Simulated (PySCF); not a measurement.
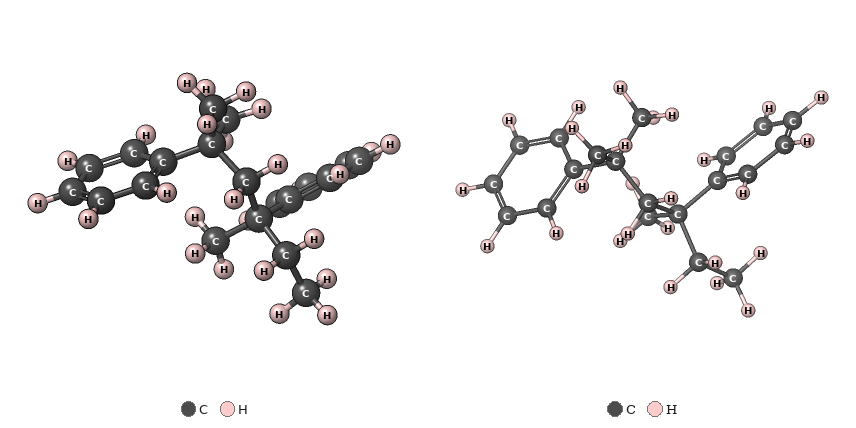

The same structure drawn twice, from different directions.

The computed structure is the end point of a GFN2-xTB optimisation. No frequency run is at hand to confirm it as a minimum.

Describe the molecule.

It has 46 atoms: 20 carbon and 26 hydrogen (C20H26). Its SMILES string is `CC[C@@](C)(CC(C)(C)c1ccccc1)c1ccccc1`. Independent rings (smallest set): 2 of 6 members, 2 of them aromatic.

The run behind this (46 atoms in its input) needed 64 s (wall time) on one thread of Intel Xeon 6975P-C, with a peak memory of 0.69 GiB. The host was shared, so the time is rough.
